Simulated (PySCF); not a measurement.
# C3H4ClNO (SMILES NC(=O)/C=C/Cl): what the fields show

```xyz
10

N    -1.8316    0.3088    0.0093
C    -0.6451   -0.1389   -0.4801
O    -0.5456   -0.6963   -1.5560
C     0.5243    0.1150    0.4096
C     1.7308   -0.2767   -0.0046
Cl    3.1699   -0.0561    0.8947
H    -2.6633    0.1543   -0.5446
H    -1.9160    0.7537    0.9106
H     0.3956    0.6107    1.3758
H     1.8520   -0.7722   -0.9722
```

Geometry: PBE0-D3(BJ)/def2-SVP.

Level of theory: PySCF, PBE0/def2-SVPD, SCF density, gas phase.

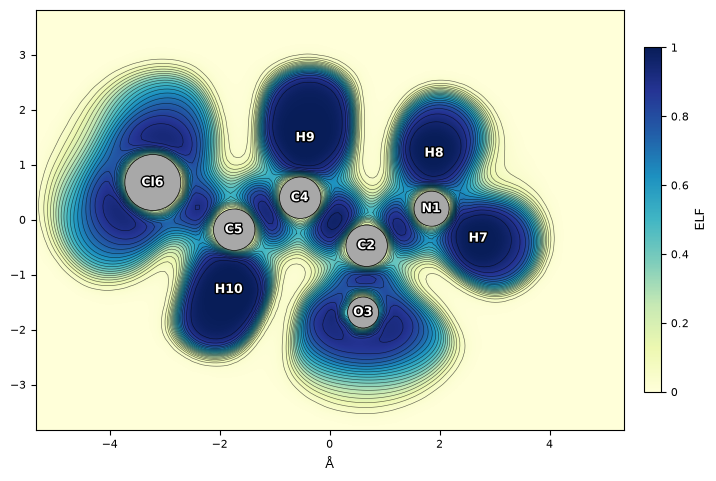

Figure 1. Electron localisation function on the molecular plane. Grey discs cover the atomic cores.

Describe what can be read from this map.

Answer. Atoms in the plane: N, C, O, Cl and H.
C–O (1.22 Å): the ELF peaks at about 0.90 between the atoms: a multiple bond.
C–C (1.33 Å): the ELF peaks at about 0.95 between the atoms; a multiple bond.
C–N (1.36 Å): the ELF peaks at about 0.90 between the atoms: a covalent bond.
C–Cl (1.71 Å): the ELF peaks at about 0.90 between the atoms; a covalent bond.
N–H (1.01 Å): the ELF climbs to about 1 towards the hydrogen, as it does in any bond to H: an ordinary covalent bond to hydrogen.
The ELF also peaks beside O3 and Cl6, away from the bonds: lone-pair regions.

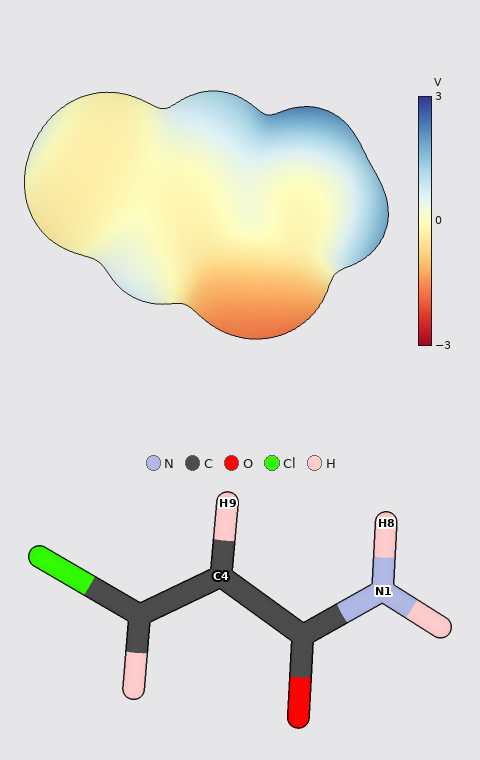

Figure 2. The electrostatic potential painted on the density surface at 0.001 e/bohr³, seen across its widest extent; red is negative and blue positive. The bare structure is drawn below in the same view.

Describe the electrostatic potential map.

Answer. The most negative region (about −1.7 V, or −39 kcal/mol for a unit charge) lies over O3, the most positive (about +2.1 V, or +48 kcal/mol for a unit charge) over H8. Cl6 shows a σ-hole: about +0.5 V, or +12 kcal/mol for a unit charge at the tip opposite its bond, against about −0.3 V on its flanks. O3 is a likely acceptor of a hydrogen bond.

How polar is the molecule by this calculation?

Answer. Its dipole moment is 3.56 D.

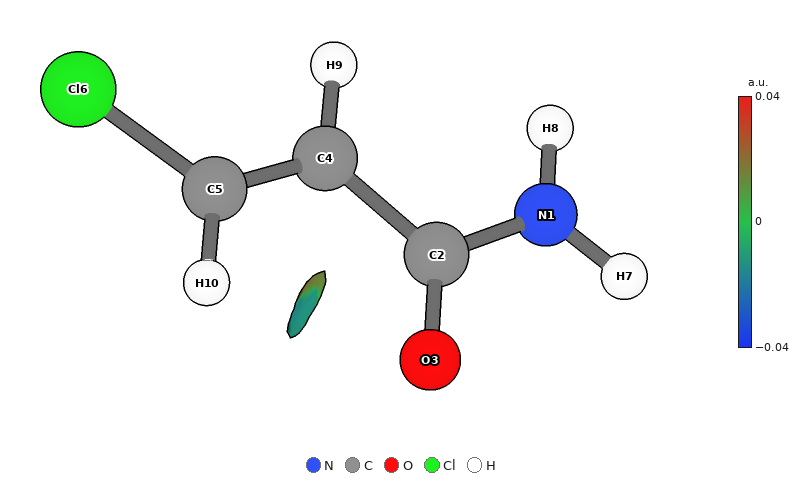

Figure 3. Non-covalent interaction (NCI) plot: the surface where the reduced density gradient is 0.5, for densities under 0.05 a.u., coloured by sign(λ₂)ρ; seen at a tilt.

Identify the weak interactions.

Answer. Between H10 and C5 on one side and O3 and C2 on the other: a weak contact, attractive (blue-green) on one side and crowded (olive to red) on the other.

The TDDFT PBE0/def2-SVPD run behind this (10 atoms in its input) took 14 s of wall time on one thread of Intel Xeon 6975P-C, with a peak memory of 0.72 GiB. The host was shared with other jobs, which can slow a run.
